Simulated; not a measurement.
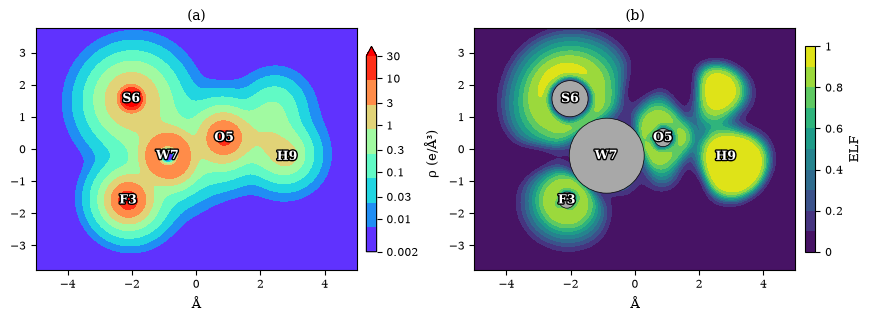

Figure. CH3F3OSW (SMILES C[O][W]([F])([F])([F])=[S]). (a) electron density; (b) electron localisation function on the plane of atoms O5, W7 and S6. Grey discs cover the atomic cores in the ELF map.

Geometry: PBE0-D4/def2-SVP; core potentials replace the inner electrons of W.

All numbers below come from isolated molecule in a Gaussian basis; Kohn-Sham density functional theory, functional PBE0.

```xyz
10

C     0.4578   -1.7858    0.3082
F    -1.1740    0.1970   -1.3738
F    -1.5809    2.3877   -0.2958
F     0.1366    1.9114    1.5110
O     0.5684   -0.3960    0.3269
S     1.3666    2.0943   -1.4044
W    -0.1287    1.2229   -0.1992
H     1.4238   -2.2201    0.0076
H     0.1890   -2.1559    1.3095
H    -0.3188   -2.0827   -0.4165
```

Q: Describe what can be read from this map.

A:
- The plane passes through F, O, S, W and H nuclei.
- W–O (1.84 Å): the density is about 1.2 e/Å³ at the midpoint; the ELF peaks at about 0.80 in the valence shell of O, 0.6 Å from its nucleus, and drops to about 0.25 between the two atoms.
- W–F (1.86 Å): the density is about 1.1 e/Å³ at the midpoint; the ELF peaks at about 0.80 in the valence shell of F, 0.5 Å from its nucleus, and drops to about 0.25 between the two atoms.
- W–S (2.11 Å): the density is about 1.1 e/Å³ at the midpoint; the ELF peaks at about 0.75 in the valence shell of S, 0.8 Å from its nucleus, and is about 0.50 at the midpoint.

The run behind this (10 atoms in its input) took 12 s on 2 threads of Arm Neoverse V1. The command was `dft run input.yaml --threads 2 --pin off --max-ram 6090MiB --events-out events.jsonl --progress --plain --runs-dir runs`. The host was shared, so the time is rough. The program was a development build.
